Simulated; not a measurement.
**What CsPbCl3 (model cell, started as cubic perovskite with Pb in the octahedra) distorts into**

Aim: this structure of CsPbCl3 (model cell, started as cubic perovskite with Pb in the octahedra) is to be tested for unstable modes, and one is followed downhill.

Main program and level: unnamed code; DFT PBEsol, scalar-relativistic, plane waves, PAW.

## Step 1: The structure

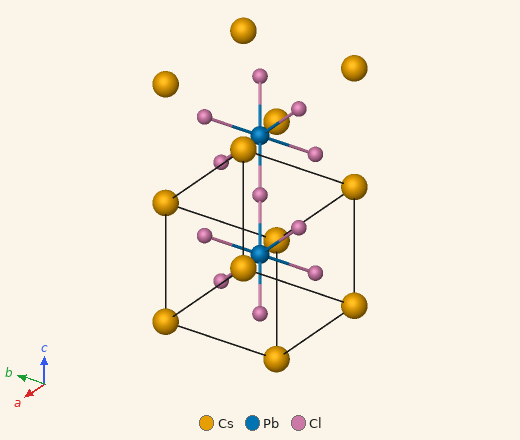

The starting structure, seen from a free direction (caesium orange, lead blue, chlorine pink). 1×1×2 cells are drawn. Some periodic images of atoms are drawn too.

As a file:

```cif
data_structure
_symmetry_space_group_name_H-M 'Pm-3m'
_symmetry_Int_Tables_number 221
_cell_length_a 5.6255
_cell_length_b 5.6255
_cell_length_c 5.6255
_cell_angle_alpha 90.000
_cell_angle_beta 90.000
_cell_angle_gamma 90.000
_cell_volume 178.03
loop_
_atom_site_label
_atom_site_type_symbol
_atom_site_symmetry_multiplicity
_atom_site_Wyckoff_symbol
_atom_site_fract_x
_atom_site_fract_y
_atom_site_fract_z
_atom_site_occupancy
Cs1 Cs 1 a 0.00000 0.00000 0.00000 1
Pb1 Pb 1 b 0.50000 0.50000 0.50000 1
Cl1 Cl 3 c 0.50000 0.50000 0.00000 1
```

## Step 2: The dispersion

The cell comes from relaxations at this level that are not shown. The mesh has a single point along some directions, so zone-edge points there are not solved. Linear response on a 1×1×1 q mesh gives force constants as far as a supercell of that size would.

File input.yaml:

```yaml
crystal:
  lattice:
    - [5.6255042697, 0.0, 0.0]
    - [0.0, 5.6255042697, 0.0]
    - [0.0, 0.0, 5.6255042697]
  atoms:
    - { symbol: Cs, position: [0.0, 0.0, 0.0] }
    - { symbol: Pb, position: [0.5, 0.5, 0.5] }
    - { symbol: Cl, position: [0.5, 0.5, 0.0] }
    - { symbol: Cl, position: [0.5, 0.0, 0.5] }
    - { symbol: Cl, position: [0.0, 0.5, 0.5] }
kpoints:
  mp_grid: { grid: [4, 4, 4] }
hamiltonian:
  xc: pbesol
scf:
  occupations: { method: fixed }
output:
  eigenvalues: true
phonons:
  method: dfpt
  dielectric: true
  rigid_motions: translations
  qmesh: [1, 1, 1]
  temperatures: { t_max: 1000, t_step: 50 }
  qpath:
    path:
      - [[0.0, 0.0, 0.0], [0.0, 0.5, 0.0], [0.5, 0.5, 0.0], [0.0, 0.0, 0.0], [0.5, 0.5, 0.5], [0.0, 0.5, 0.0]]
      - [[0.5, 0.5, 0.5], [0.5, 0.5, 0.0]]
    npoints: 10
```

Launch:

```sh
$ dft run input.yaml --threads 8 --pin off --max-ram 14336MiB --backend cpu --events-out ev --progress --plain --runs-dir out
```

Numbers of over 12 decimals in the logs are rounded to 6 here.

What it wrote:

```text
Engine: dft, x86_64-unknown-linux-gnu
Pseudopotentials: kind: paw
Pseudopotential: Cs, paw, valence charge 9, recommended cutoff 420 eV (normal), Cs.paw
Pseudopotential: Pb, paw, valence charge 14, recommended cutoff 420 eV (normal), Pb.paw
Pseudopotential: Cl, paw, valence charge 7, recommended cutoff 420 eV (normal), Cl.paw
Functional definition: PBEsol
  exchange = pbesol_x
  correlation = pbesol_c
Crystal: 5 atoms, lattice volume = 178.026 Å³
Basis set: ecut = 420 eV, 3431 PW (Γ), exchange–correlation on 80×80×80 points (8 copies of the dense FFT grid, shifted against one another)
Bands: 27, of which v1, the nominal top of the filled ones, is band 22 counted from 1 (21 counted from 0)
Symmetry: 48 space group operations
k-points: 30 of 64 (irreducible under 2 space group operations, time reversal used)
Non-local potential: Cs, projectors of the file, l = 0: 3, l = 1: 2, l = 2: 2, l = 3: 2
Non-local potential: Pb, projectors of the file, l = 0: 2, l = 1: 2, l = 2: 2, l = 3: 2
Non-local potential: Cl, projectors of the file, l = 0: 2, l = 1: 2, l = 2: 2
PAW form: soft (Blöchl's): semilocal exchange-correlation on the pseudo side does not see the compensation charge
PAW frozen core: Cs, regenerated for the run's functional, and the local potential with it (the file was generated under x = pbe(κ = 0.804, μ = 0.219515), c = pbe(β = 0.066725))
PAW frozen core: Pb, regenerated for the run's functional, and the local potential with it (the file was generated under x = pbe(κ = 0.804, μ = 0.219515), c = pbe(β = 0.066725))
PAW frozen core: Cl, regenerated for the run's functional, and the local potential with it (the file was generated under x = pbe(κ = 0.804, μ = 0.219515), c = pbe(β = 0.066725))
PAW one-centre angular grid: Cs, 194 points (default); XC on 64 Gauss nodes
PAW one-centre angular grid: Pb, 590 points (default); XC on 64 Gauss nodes
PAW one-centre angular grid: Cl, 110 points (default); XC on 64 Gauss nodes
Initial density: superposition of atomic densities (neutral atoms: chi_scale 0, normalization atom), corrected by the library's trained network
Initial wavefunctions: pseudopotential atomic-orbital guess
Functional: x = pbesol(κ = 0.804, μ = 0.123457), c = pbesol(β = 0.046)
SCF iter   1: F=—  HF=-20530.609105 eV  |F-HF|=—  |Δ(HF+E_count)|=         —  Δρ=2.90e-3  dr2=2.37e-2  ethr=1.77e-3  ⟨swp⟩=5.0  Hψ=3380  notcnv=0  defer=76
preconditioner: auto → Resta (q_TF=auto, 2.161 Å⁻¹)  ε∞=2.9  [insulator: Δε(μ)=1.788 eV  Ē_g=13.082 eV  n_scr=26 (ndim 8)  ℏωp=18.0 eV  f_vac=0.063  ε∞_Penn≈2.9]
SCF iter   2: F=—  HF=-20530.601579 eV  |F-HF|=—  |Δ(HF+E_count)|=   7.53e-3  Δρ=9.57e-4  dr2=1.87e-3  ethr=5.38e-5  ⟨swp⟩=2.2  Hψ=1431  notcnv=0  defer=89
SCF iter   3: F=—  HF=-20530.601324 eV  |F-HF|=—  |Δ(HF+E_count)|=   2.55e-4  Δρ=3.23e-4  dr2=1.52e-4  ethr=4.25e-6  ⟨swp⟩=2.1  Hψ=1455  notcnv=0  defer=88
SCF iter   4: F=—  HF=-20530.601382 eV  |F-HF|=—  |Δ(HF+E_count)|=   5.78e-5  Δρ=7.53e-5  dr2=1.20e-5  ethr=3.46e-7  ⟨swp⟩=2.3  Hψ=1389  notcnv=0  defer=84
SCF iter   5: F=—  HF=-20530.601394 eV  |F-HF|=—  |Δ(HF+E_count)|=   1.20e-5  Δρ=1.54e-5  dr2=4.36e-7  ethr=2.72e-8  ⟨swp⟩=2.1  Hψ=1205  notcnv=0  defer=54
SCF iter   6: F=—  HF=-20530.601397 eV  |F-HF|=—  |Δ(HF+E_count)|=   2.51e-6  Δρ=1.82e-6  dr2=9.62e-9  ethr=9.90e-10  ⟨swp⟩=2.0  Hψ=1434  notcnv=0  defer=41
SCF iter   7: F=—  HF=-20530.601397 eV  |F-HF|=—  |Δ(HF+E_count)|=   1.06e-8  Δρ=5.21e-7  dr2=5.87e-10  ethr=2.19e-11  ⟨swp⟩=2.0  Hψ=1394  notcnv=0  defer=41
SCF iter   8: F=-20530.601397 eV  HF=-20530.601397 eV  |F-HF|=2.91e-11  |Δ(HF+E_count)|=  4.22e-10  Δρ=8.00e-8  dr2=1.65e-11  ethr=1.00e-12  ⟨swp⟩=14.9  Hψ=5939  notcnv=0
SCF 1 converged in 8 iterations: F = -20530.601397 eV  dr2 = 1.65e-11
  greatest PAW one-centre occupation: 0.983 electrons in one spin orbital (limit 2), on the Pb atom at site 1 (counted from 0), in its partial waves of l = 2
DFPT response loops at Γ: preconditioner auto → Resta (q_TF=auto, 2.161 Å⁻¹)  ε∞=5.7 (no band partly filled); β = 1.00, the filter's whole step (`scf.mixing.beta` (0.50) is not read by the response loops at its default; to damp them type it under 1.00, their step now; it binds the ground state too); Broyden in place of MSR1
── the response to a field inside a basis, on 10×10×10 k-points: an SCF that follows is theirs, and a resumed run solves both again ──
Bands: 23, of which v1, the nominal top of the filled ones, is band 22 counted from 1 (21 counted from 0)
k-points: 35 of 1000
Initial density: handed on by an earlier stage of this run
Initial wavefunctions: pseudopotential atomic-orbital guess (no wavefunctions were taken with the density)
Eigensolver: Dense (35 Hₖ)
SCF iter   1: F=—  HF=-20530.614330 eV  |F-HF|=—  |Δ(HF+E_count)|=         —  Δρ=3.96e-4  dr2=2.68e-4  ethr=1.00e-1
preconditioner: auto → Resta (q_TF=auto, 2.161 Å⁻¹)  ε∞=3.3  [insulator: Δε(μ)=2.140 eV  Ē_g=11.808 eV  n_scr=26 (ndim 8)  ℏωp=18.0 eV  f_vac=0.062  ε∞_Penn≈3.3]
SCF iter   2: F=—  HF=-20530.614269 eV  |F-HF|=—  |Δ(HF+E_count)|=   6.09e-5  Δρ=1.85e-4  dr2=4.43e-5  ethr=6.10e-7
SCF iter   3: F=—  HF=-20530.614261 eV  |F-HF|=—  |Δ(HF+E_count)|=   8.50e-6  Δρ=4.00e-5  dr2=3.37e-6  ethr=1.01e-7
SCF iter   4: F=—  HF=-20530.614260 eV  |F-HF|=—  |Δ(HF+E_count)|=   5.60e-7  Δρ=6.68e-6  dr2=1.68e-7  ethr=7.65e-9
SCF iter   5: F=-20530.614260 eV  HF=-20530.614260 eV  |F-HF|=2.84e-10  |Δ(HF+E_count)|=  5.93e-10  Δρ=1.76e-6  dr2=1.20e-8  ethr=3.83e-10
SCF 1 converged in 5 iterations: F = -20530.614260 eV  dr2 = 1.20e-8
DFPT response loops at Γ: preconditioner auto → Resta (q_TF=auto, 2.161 Å⁻¹)  ε∞=5.3 (no band partly filled); β = 1.00, the filter's whole step (`scf.mixing.beta` (0.50) is not read by the response loops at its default; to damp them type it under 1.00, their step now; it binds the ground state too); Broyden in place of MSR1
WARN: field response: inside a basis, on 10×10×10 points, no mesh in reach settles it: take ε∞, Z* and everything formed from them with what they may err, as stated (eps_inf_uncertainty, zstar_uncertainty_e), and compare with field_mesh: kpoints on a denser kpoints.mp_grid
WARN: field response: ε∞ stands inside a basis, on 10×10×10 points; the force constants stand on the 4×4×4 k-mesh, whose period is 9.40 times the interband length at k = (-0.5000, -0.5000, -0.5000), direct gap 1.844 eV, under 14: take them and everything formed from them as unconverged, and compare with a denser kpoints.mp_grid
SCF converged after 8 iterations
Free energy (F): -20530.601397 eV
Harris-Foulkes:  -20530.601397 eV  (|F-HF|=2.91e-11)
Internal energy: -20530.601397 eV  (E = F + TS)
E sigma→0 (E₀):  -20530.601397 eV
Fermi energy:    3.857943 eV
--- Per-component energies (eV) ---
  E_band       = -241.672394
  E_kinetic    = 911.131693
  E_local      = -2682.404085  (includes V_loc(G=0)·N_el)
  E_nonlocal   = 470.214982
  E_hartree    = 1012.946141
  E_xc         = -710.300819
  E_vxc        = -623.443914  (∫ρ·V_xc dr)
  E_paw        = -17161.107439  (= ΣΔE_a)
  E_vpaw       = -343.063742  (= ΣTr[D̂ρ^β])
  E_aug_tail   = 0.000328  (compensation charges beyond the density's cutoff)
  E_ewald      = -2371.523770
  E_core_change = 0.441573  (= ΣΔE_core)
  E_smearing   = -0.000000  (= −TS)
  E_closure    = -0.000000  (closes the sum)
  Σ components = -20530.601397   (vs F -20530.601397, Δ=0.00e0)
--- Band table (eV; the first three rows and the last of 30) ---
  k-point 0: bands = [... 18 lower, 1.3058, 1.4097, 1.4097, 1.4097, 7.1207, 8.1366, 8.1366, 9.0196, ... 1 higher]
  k-point 1: bands = [... 18 lower, 1.2551, 1.3554, 1.3554, 1.4918, 7.6229, 8.4225, 8.5427, 8.6538, ... 1 higher]
  k-point 2: bands = [... 18 lower, 1.2036, 1.3015, 1.3015, 2.2045, 6.7922, 8.4966, 9.0517, 9.1072, ... 1 higher]
  k-point 29: bands = [... 18 lower, 1.7335, 1.7335, 1.7335, 3.8579, 5.7015, 5.7015, 5.7015, 8.8870, ... 1 higher]
--- Phonons (Γ-DFPT): 4 representative perturbations + reference, on 30 of 64 k-points (Σ response iterations 12) ---
  k mesh reduced under 2 symmetry operations, with k and −k counted as one. Each operation leaves every solved perturbation unchanged. A smaller set is not considered because the run solves the response to a homogeneous field
  ASR residual: 1.487e-4 → 0.000e0 eV/Å²; symmetrization residual: 1.421e-5 eV/Å²
  ASR residual per site (eV/Å²): 2.28e-5 1.49e-4 8.39e-5 8.39e-5 8.39e-5
  Γ frequencies (cm⁻¹): -26.35 -26.35 -26.35 -11.44 -11.44 -11.44 0.00 0.00 0.00 45.13 45.13 45.13 129.24 129.24 129.24
  ε∞ (high-frequency dielectric tensor):
        4.025301    -0.000000     0.000000
       -0.000000     4.025301     0.000000
        0.000000     0.000000     4.025301
  softest optical mode at Γ: -26.35 cm⁻¹; the repairs (sum rule, projections) moved no ω² at Γ by more than (1.51 cm⁻¹)²
  Born effective charges Z* (e; rows j = field, columns β = displacement):
    site 0:
         1.32167    0.00000    0.00000
        -0.00000    1.32167    0.00000
         0.00000    0.00000    1.32167
    site 1:
         3.95051   -0.00000    0.00000
        -0.00000    3.95051    0.00000
         0.00000    0.00000    3.95051
    site 2:
        -0.72478   -0.00000    0.00000
         0.00000   -0.72478    0.00000
         0.00000    0.00000   -3.82263
    site 3:
        -0.72478    0.00000    0.00000
        -0.00000   -3.82263    0.00000
         0.00000    0.00000   -0.72478
    site 4:
        -3.82263    0.00000    0.00000
         0.00000   -0.72478    0.00000
        -0.00000    0.00000   -0.72478
  Z* charge neutrality: 2.409e-3 e pre-enforcement
  solved inside a basis spanned on kpoints, on 10×10×10 k-points, which do not settle them: ε∞ is read to err by 3.8e-2, Z* by 4.9e-2 e (field_mesh: kpoints solves on kpoints); Z* is corrected for what the basis lacks
  optical modes at Γ without the LO–TO term, one row a degenerate level:
      ω (cm⁻¹)  modes    IR ((D/Å)²/amu)
        -26.35      3             2.6578
        -11.44      3             0.0000
         45.13      3             0.5609
        129.24      3            33.4847
  optical modes at Γ + LO–TO along q̂ = [1.0000, 0.0000, 0.0000]:
      ω (cm⁻¹)  modes    IR ((D/Å)²/amu)
        -26.35      2             1.7719
        -11.44      3             0.0000
         10.36      1             0.0768
         45.13      2             0.3739
         47.62      1             0.0308
        129.24      2            22.3231
        228.22      1            12.1269
  optical modes at Γ + LO–TO along q̂ = [0.0000, 1.0000, 0.0000]:
      ω (cm⁻¹)  modes    IR ((D/Å)²/amu)
        -26.35      2             1.7719
        -11.44      3             0.0000
         10.36      1             0.0768
         45.13      2             0.3739
         47.62      1             0.0308
        129.24      2            22.3231
        228.22      1            12.1269
  optical modes at Γ + LO–TO along q̂ = [0.0000, 0.0000, 1.0000]:
      ω (cm⁻¹)  modes    IR ((D/Å)²/amu)
        -26.35      2             1.7719
        -11.44      3             0.0000
         10.36      1             0.0768
         45.13      2             0.3739
         47.62      1             0.0308
        129.24      2            22.3231
        228.22      1            12.1269
--- Phonons (arbitrary-q DFPT): 1 irreducible q on the 1×1×1 mesh ---
  q = [0.0000, 0.0000, 0.0000] (star 1, of the zone-centre solve; hermiticity 1.14e-5, symmetrization 6.01e-6): -26.35 -26.35 -26.35 -11.44 -11.44 -11.44 -0.00 -0.00 0.00 45.13 45.13 45.13 129.24 129.24 129.24
  sum rule: each row above includes the acoustic sum rule's correction from the zone centre's row sums; it moved no ω² by more than (0.80 cm⁻¹)²
  mesh force constants: q→R imaginary residual 0.00e0; ASR residual 1.487e-4 → 0.000e0 eV/Å²; symmetrization residual 2.665e-15 eV/Å²
  interpolated dispersion: 63 rows × 15 modes
  density of states and harmonic sums: on the 11×11×11 q-mesh, interpolated from the force constants of a 1×1×1 supercell (with the dipole–dipole term)
  largest difference from the sums on the solved wave vectors: F 7.53e-1 eV, S 9.70e-4 and C_V 2.16e-4 eV/K
  zero-point energy: 0.041191 eV/cell   skipped modes (ω ≤ 0): 364, of them read as no rigid motion or as one in doubt: 361 (6.488e0 modes/cell left out, lowest -89.70 cm⁻¹)   left out of the sums: 4.33e-1 of the cell's modes: C_V's classical limit lies that fraction below 3 k_B per atom; for a crystal, a wire or a layer, F and S can be off by more, and a phonons.interpolated_qmesh denser along its periods is the remedy for the sampling
```

Elapsed: 2 min, on 8 threads of AMD EPYC 7R43, shared host; peak memory 1.2 GiB; 5.5 min of CPU time.

This step gave:

| Item | Value |
| --- | --- |
| gap on the k-mesh | 1.844 eV |
| volume per atom | 35.61 Å³ |
| sum-rule residual before enforcement | 1.49e-4 eV/Å² |
| miss of the charge sum rule | 0.002409 e |
| estimated error of the dielectric tensor | 0.03831 |
| estimated error of the Born charges | 0.04937 e |
| point group | m-3m |
| highest optical mode at the zone centre (no LO-TO term) | 129.2 cm⁻¹ |
| lowest optical zone-centre mode | -26.35 cm⁻¹ |
| mean high-frequency dielectric constant | 4.025 |
| largest Born charge (third of the trace) | 3.950 e |
| top of the zone-centre spectrum with the field | 228.2 cm⁻¹ |
| lowest mode on the q mesh (acoustic modes at Γ apart) | -26.35 cm⁻¹ |
| highest frequency at a solved wavevector (no LO-TO term at Γ) | 129.2 cm⁻¹ |

Frequencies (cm⁻¹) solved at each irreducible wavevector; negative means imaginary. Frequencies by wavevector, by row:

| q in reciprocal lattice units | star | mode 1 | mode 2 | mode 3 | mode 4 | mode 13 | mode 14 | mode 15 |
| --- | --- | --- | --- | --- | --- | --- | --- | --- |
| 0 0 0 | 1 | -26.4 | -26.4 | -26.4 | -11.4 | 129.2 | 129.2 | 129.2 |

Symmetry leaves 1 wavevectors to solve. The lowest mode among them, the acoustic zeros apart, lies at Γ and is imaginary, 26.4i cm⁻¹, so the energy falls along it.

The log warns of the k mesh: “the force constants stand on the 4×4×4 k-mesh, whose period is 9.40 times the interband length at k = (-0.5000, -0.5000, -0.5000), direct gap 1.844 eV, under 14: take them and everything formed from them as unconverged”.

## Step 3: The mode frozen in, largest atomic shift 0 Å

The mode followed lies at Γ with frequency 26.3i cm⁻¹ and is 3-fold degenerate, the softest among the wavevectors solved. At small amplitude the distorted cell has space group no. 38 by a symmetry search on the positions. The undistorted cell that holds it gives the zero of energy on the same k mesh.

input.yaml, the sections that differ from step 2:

```yaml
scf:
  occupations: { method: gaussian, width: 0.02 }
output:
  forces: true
  stress: true
  eigenvalues: true
# crystal, kpoints, hamiltonian: as in step 2
# phonons: removed
```

What it wrote:

```text
[...]
Crystal: 5 atoms, lattice volume = 178.026 Å³
Basis set: ecut = 420 eV, 3431 PW (Γ), exchange–correlation on 80×80×80 points (8 copies of the dense FFT grid, shifted against one another)
Bands: 27, of which v1, the nominal top of the filled ones, is band 22 counted from 1 (21 counted from 0)
Symmetry: 48 space group operations
[...]
k-points: 10 of 64
[...]
k-point 0: bands = [... 18 lower, 1.3058, 1.4097, 1.4097, 1.4097, 7.1208, 8.1367, 8.1367, 9.0196, ... 1 higher]
  k-point 1: bands = [... 18 lower, 1.2551, 1.3554, 1.3554, 1.4919, 7.6230, 8.4225, 8.5428, 8.6539, ... 1 higher]
  k-point 2: bands = [... 18 lower, 1.2036, 1.3015, 1.3015, 2.2046, 6.7922, 8.4967, 9.0518, 9.1072, ... 1 higher]
  k-point 9: bands = [... 18 lower, 1.7335, 1.7335, 1.7335, 3.8580, 5.7016, 5.7016, 5.7016, 8.8870, ... 1 higher]
[key lines of the parts left out:]
SCF converged after 6 iterations
Free energy (F): -20530.601397 eV
Fermi energy:    4.779666 eV
P = ⅓ Tr σ = -0.0037 GPa (-0.037 kbar)
```

Run time: 1.8 s. Hardware: 8 threads; peak memory 0.64 GiB.

This step gave:

```
pressure                         : -0.003665 GPa
energy from the undistorted cell : 0 meV/atom
```

At this level the gap is 1.84 eV on the k-mesh of the self-consistent run, which can miss the band edges.

## Step 4: The mode frozen in, largest atomic shift 0.22 Å

The atoms are moved along the unstable eigenvector, the largest shift by 0.22 Å, with the cell fixed.

input.yaml, the sections that differ from step 3:

```yaml
crystal:
  lattice:
    - [5.6255042697, 0.0, 0.0]
    - [0.0, 5.6255042697, 0.0]
    - [0.0, 0.0, 5.6255042697]
  atoms:
    - { symbol: Cs, position: [0.0, 0.021453054, 0.021453054] }
    - { symbol: Pb, position: [0.5, 0.4963118546, 0.4963118546] }
    - { symbol: Cl, position: [0.5, 0.4723467472, -0.0035663888] }
    - { symbol: Cl, position: [0.5, -0.0035663888, 0.4723467472] }
    - { symbol: Cl, position: [0.0, 0.4723467472, 0.4723467472] }
# kpoints, hamiltonian, scf, output: as in step 3
```

What it wrote:

```text
[...]
Crystal: 5 atoms, lattice volume = 178.026 Å³
Basis set: ecut = 420 eV, 3431 PW (Γ), exchange–correlation on 80×80×80 points (8 copies of the dense FFT grid, shifted against one another)
Bands: 27, of which v1, the nominal top of the filled ones, is band 22 counted from 1 (21 counted from 0)
Symmetry: 4 space group operations
[...]
k-points: 21 of 64 (time reversal used)
[...]
k-point 0: bands = [... 18 lower, 1.2977, 1.4072, 1.4109, 1.4132, 7.1360, 8.2116, 8.2243, 8.8679, ... 1 higher]
  k-point 1: bands = [... 18 lower, 1.2700, 1.3450, 1.3593, 1.5184, 7.6110, 8.3169, 8.6120, 8.6813, ... 1 higher]
  k-point 2: bands = [... 18 lower, 1.2672, 1.2973, 1.3054, 2.1970, 6.7509, 8.5141, 8.9647, 9.0031, ... 1 higher]
  k-point 20: bands = [... 18 lower, 1.6874, 1.7243, 1.7277, 3.6931, 5.6921, 5.7136, 5.8151, 8.8770, ... 1 higher]
[key lines of the parts left out:]
SCF converged after 6 iterations
Free energy (F): -20530.606138 eV
Fermi energy:    4.692597 eV
P = ⅓ Tr σ = 0.0473 GPa (0.473 kbar)
```

It took 3.4 s on 8 threads; peak memory 0.59 GiB; 14 s of CPU time.

Numbers from this step:

```
pressure                         : 0.04731 GPa
gap on the k-mesh                : 1.999 eV
energy from the undistorted cell : -0.948 meV/atom
```

The energy, extrapolated to zero smearing, is -0.95 meV/atom against the undistorted cell.

The run ends at a pressure of 0.05 GPa, with forces up to 0.023 eV/Å.

(Continued in part 2 of 3.)

[Logs are printed without paths, hosts, clocks, repeated set-up lines and the standing remarks that a program may print on its own settings, such as how far it seeks lower states.]

[Hosts, paths, dates, database ids (printed as entryN), source tags and the programs' standing remarks are cut or masked in the printed files.]
